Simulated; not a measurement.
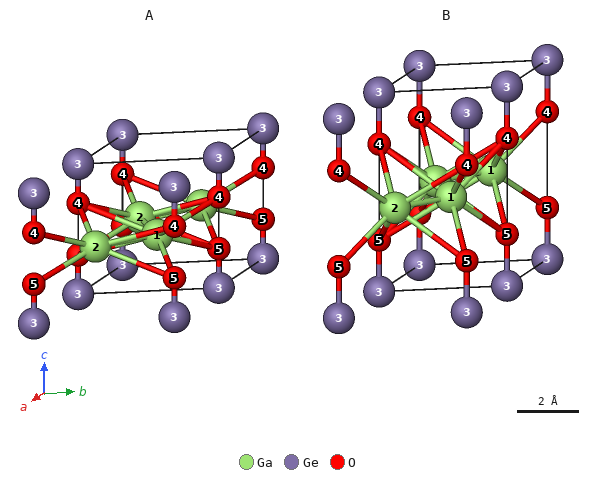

Two geometries of crystalline Ga₂GeO₂ (a generated structure, set up in P6/mmm) (coarse preliminary run), drawn at one scale. One is the start of a relaxation, the other its converged end. The picture is a ball-and-stick view of the cell of the calculation, repeated 2 × 1 × 1 with one cell outlined, seen slightly off an axis.

The calculation used DFT PBE, scalar-relativistic, plane waves, PAW. Set-up: plane-wave cutoff 420 eV; k-point mesh 6 × 6 × 4; occupations gaussian; smearing width 0.1 eV; no spin polarisation; cell and atoms relaxed; force threshold 0.04 eV/Å; at most 70 steps.

Which one is relaxed?

Answer. Structure B is the relaxed one. The energy falls by 11.572 eV per cell of the calculation in 16 accepted moves (19 points after the start). Largest force component: 26 eV/Å at the start, 0.00038 eV/Å at the end. The pressure goes from 70.36 to 0.01 GPa. The SCF was repeated 3 times at an unchanged geometry on a basis and grid sized afresh for the cell, which shifted the energy by 0.515 eV per cell of the calculation at most. The largest moves relative to the cell, 0.29 Å, are those of O4 and O5. O5 goes along −c. Ga and Ge stay in place. The volume changes by +26.5 %, with a = b 4.773 → 4.340 Å (−9.1 %), c 4.424 → 6.769 Å (+53.0 %). Some distances before and after: O4–O5 1.757 → 3.262 Å, Ge3–O4 1.334 → 1.753 Å, Ga1–Ga2 2.756 → 2.506 Å, Ga1–O4 2.893 → 2.990 Å. The space group stays P6/mmm (No. 191). Cost: 3.2 min on 1 thread of Intel(R) Xeon(R) Processor @ 2.50GHz (Skylake/Cascade Lake) (shared host), peak memory 0.44 GiB.

Limits of the set-up: without a dispersion correction the spacing of layers or molecules that only dispersion holds together is unreliable.
